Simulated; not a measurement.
CHBClIn2 (SMILES [BH][C]1[In][Cl]->[In]1) (doublet)

The calculation's input:

```
crystal:
  periodic: [false, false, false]
  atoms:
    - symbol: C
      position_ang: [-0.089478, 0.459116, 1.102250]
    - symbol: B
      position_ang: [0.890804, 1.438501, 1.084676]
    - symbol: Cl
      position_ang: [-2.490507, -1.939636, 1.148362]
    - symbol: In
      position_ang: [0.079495, -1.653893, 1.882445]
    - symbol: In
      position_ang: [-2.216963, 0.615695, 0.359029]
    - symbol: H
      position_ang: [1.729776, 2.276776, 1.069723]
basis:
  gaussian: {orbitals: def2-TZVPD}
magnetization: {spin_polarized: true, initial_magnetization: 1}
hamiltonian: {xc: pbe0}
output: {forces: true, orbitals: {seedname: orbitals}}
```

Run with:

```sh
dft run input.yaml --threads 2 --pin off --max-ram 4350MiB --events-out events.jsonl --progress --plain --runs-dir runs
```

Geometry: B3LYP-D3(BJ)/def2-SVP; core potentials replace the inner electrons of In.

The calculation used isolated molecule in a Gaussian basis; Kohn-Sham density functional theory, functional PBE0.

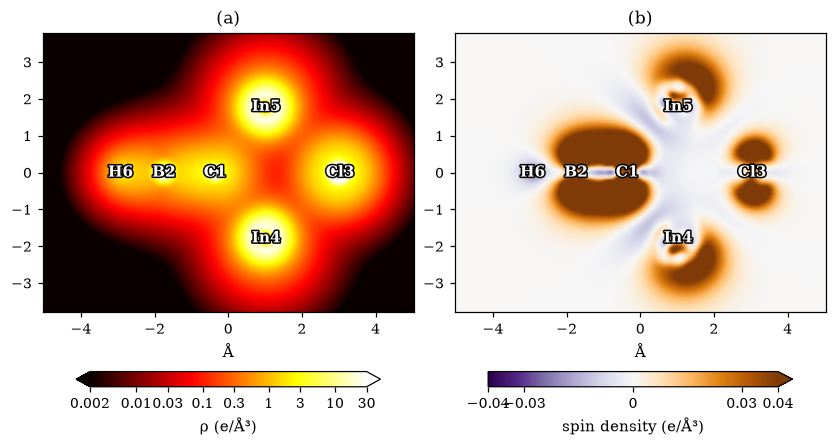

Figure 1. (a) electron density; (b) spin density on the molecular plane.

What does the map show?

The plane passes through C, B, Cl, In and H nuclei. C–B (1.39 Å): the density is about 1.9 e/Å³ at the midpoint. C–In (2.26 Å): ρ at the midpoint is about 0.49 e/Å³. In–Cl (2.69 Å): ρ is about 0.29 e/Å³ halfway. B–H (1.19 Å): the density is about 1.3 e/Å³ at the midpoint. The unpaired spin (1 electron) lies mostly on C1 (about 0.2), In4 (about 0.2), In5 (about 0.2), B2 (about 0.2) and Cl3 (about 0.1), in electrons by Hirshfeld's partition.

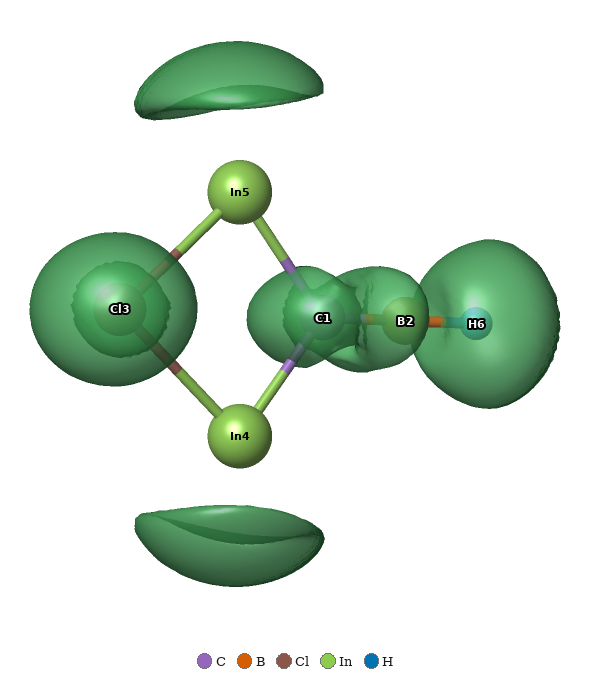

Figure 2. Isosurface of the electron localisation function at 0.75 (green), seen at a tilt. Only the valence region is drawn (cores and ρ < 0.01 e/Å³ removed).

Where are the electrons localised?

At this value the surface marks out one region around a hydrogen nucleus, one region on C in which the atom's valence shell and bonds are merged, two lobes on In, pointing away from the bonds (non-bonding electrons) and one region wrapped around Cl (its valence shell).


C–B (1.39 Å): the ELF peaks at about 0.90 between the atoms: a covalent bond. C–In (2.26 Å): the ELF peaks at about 0.85 in the valence shell of C, 0.7 Å from its nucleus, and drops to about 0.15 between the two atoms.

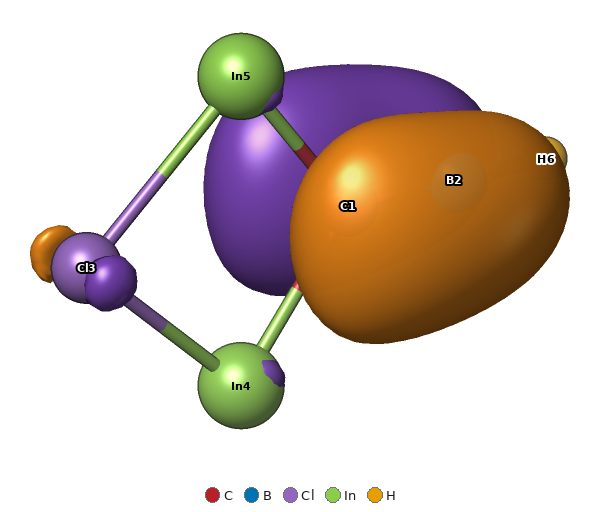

Figure 3. The HOMO−1 (β) at ±0.1 Å⁻³ᐟ² (orange and purple are the two phases), seen at a tilt.

What is the character of this orbital?

By Hirshfeld shares it lies mainly on C1 (about 50 %), B2 (about 30 %), In4 (about 10 %) and In5 (about 10 %); it changes sign across the molecular plane (π type); π-bonding across C1–B2. Its energy is −6.80 eV.

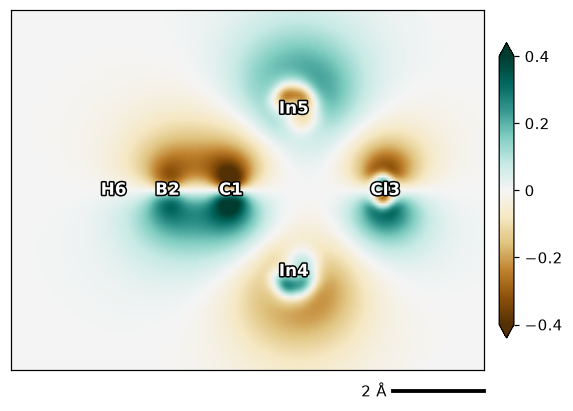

Figure 4. One frontier orbital on the molecular plane (values in Å⁻³ᐟ²; the overall sign is arbitrary).

Which orbital is it: HOMO (α) or LUMO (α)?

The HOMO (α), at −6.16 eV. Its weight (Hirshfeld) is mainly on In4 (about 30 %), In5 (about 30 %), C1 (about 15 %), B2 (about 15 %) and Cl3 (about 10 %); it is symmetric in the molecular plane (an in-plane orbital: σ, lone-pair or in-plane π type).

Timing: the run behind this (6 atoms in its input) took 36 s (wall time) on 2 threads of Arm Neoverse V1. The host was shared with other jobs. The program was a development build.
